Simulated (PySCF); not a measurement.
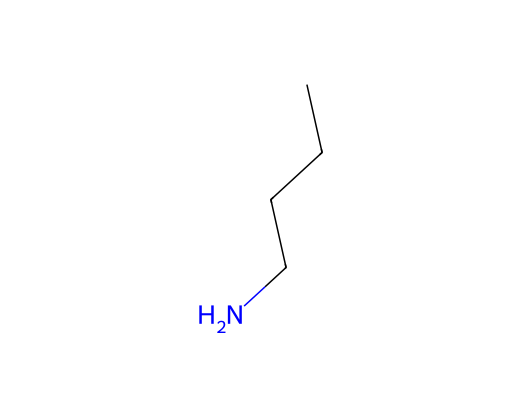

Skeletal drawing of a molecule.

**Give its SMILES.**

CCCCN

**What is the molecular formula?**

C4H11N.

More results for the same structure follow; atom numbers are the same in all pictures, views and colours differ. The geometry was computed by an optimisation with GFN2-xTB. No frequency run is at hand to confirm it as a minimum.

**Shape**

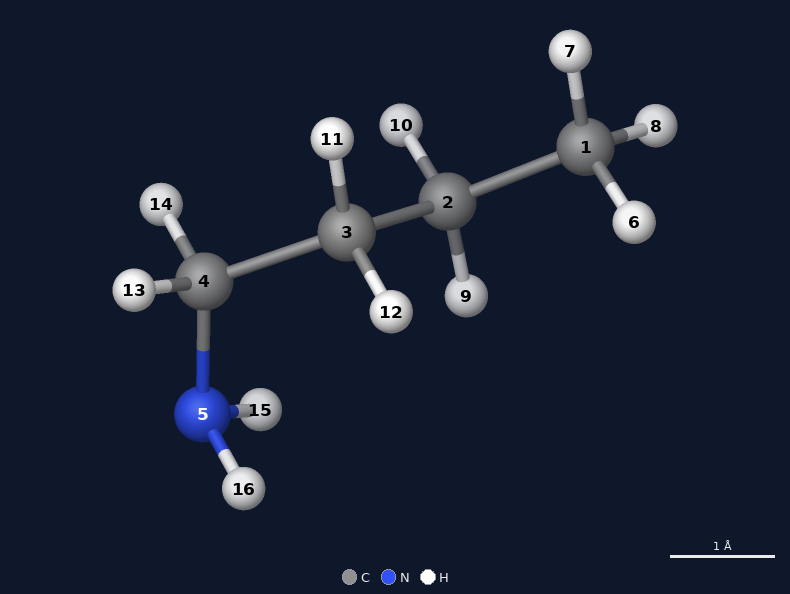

Numbered structure. No frequency run is at hand to confirm it as a minimum.

Which atoms are bonded, and how long are the bonds?

```
  bond  length (Å)   order
 C1–C2       1.524  single
 C1–H6       1.088  single
 C1–H7       1.088  single
 C1–H8       1.088  single
 C2–C3       1.528  single
 C2–H9       1.093  single
C2–H10       1.093  single
 C3–C4       1.537  single
C3–H11       1.092  single
C3–H12       1.094  single
 C4–N5       1.451  single
C4–H13       1.094  single
C4–H14       1.094  single
N5–H15       1.014  single
N5–H16       1.015  single
```

**Core levels**

No frequency run is at hand to confirm it as a minimum. Properties computed with delta-SCF UKS SCAN, pcX-2 on the ionised atom, pcseg-1 elsewhere, spin-free X2C (PySCF 2.14.0).

Give the core-electron binding energies (to vacuum) of C1 1s, C2 1s, C3 1s, C4 1s, N5 1s.

```json
{"atom": "C1", "level": "1s", "binding energy (eV)": "290.5"}
{"atom": "C2", "level": "1s", "binding energy (eV)": "290.5"}
{"atom": "C3", "level": "1s", "binding energy (eV)": "290.3"}
{"atom": "C4", "level": "1s", "binding energy (eV)": "291.2"}
{"atom": "N5", "level": "1s", "binding energy (eV)": "404.8"}
```

**Excitation**

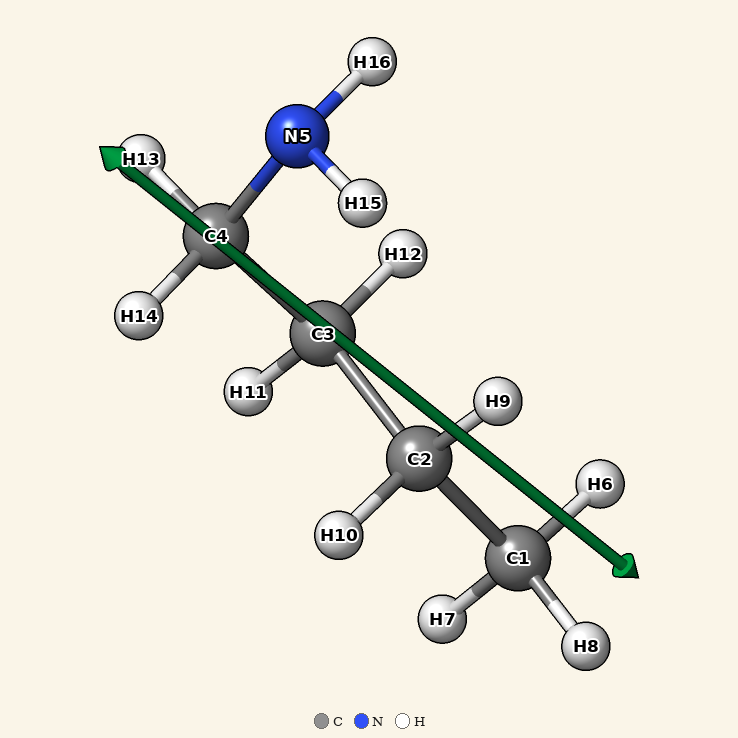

The double arrow shows the direction of the transition dipole to excited singlet state 1 (its length means nothing). No frequency run is at hand to confirm it as a minimum. Properties computed with TDDFT CAM-B3LYP/def2-SVPD, vertical, gas phase, core orbitals frozen in the response (PySCF 2.14.0).

**How is the transition polarised?**

Nearly parallel to the C3–C4 bond.

**Give its energy, strength and character.**

6.34 eV (196 nm), oscillator strength 0.028, mainly HOMO → LUMO (weight 0.59); transition dipole 1.08 D.

**Polarisability**

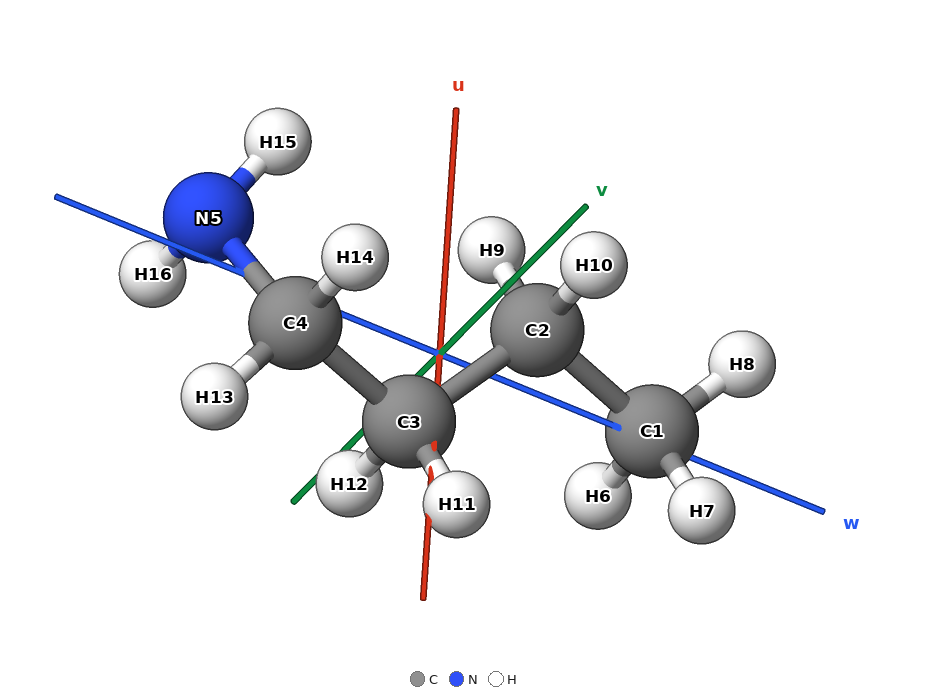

The lines u, v and w are the principal axes of the static dipole polarisability. No frequency run is at hand to confirm it as a minimum. Method: CAM-B3LYP/def2-SVPD (PySCF 2.14.0).

**Along which axis is the molecule most polarisable, and along which least?**

Most along w (close to the long direction C1···N5), least along v.

**Give the three principal values.**

u 57.0, v 54.5, w 67.7 bohr³; mean 59.8, anisotropy 12.2 bohr³.

Run times: of two timed runs behind this (inputs of 16 atoms), the shorter took 23 s of wall time and the longer 45 s, on one thread (processor not recorded). For example: TDDFT CAM-B3LYP/def2-SVPD, 23 s.
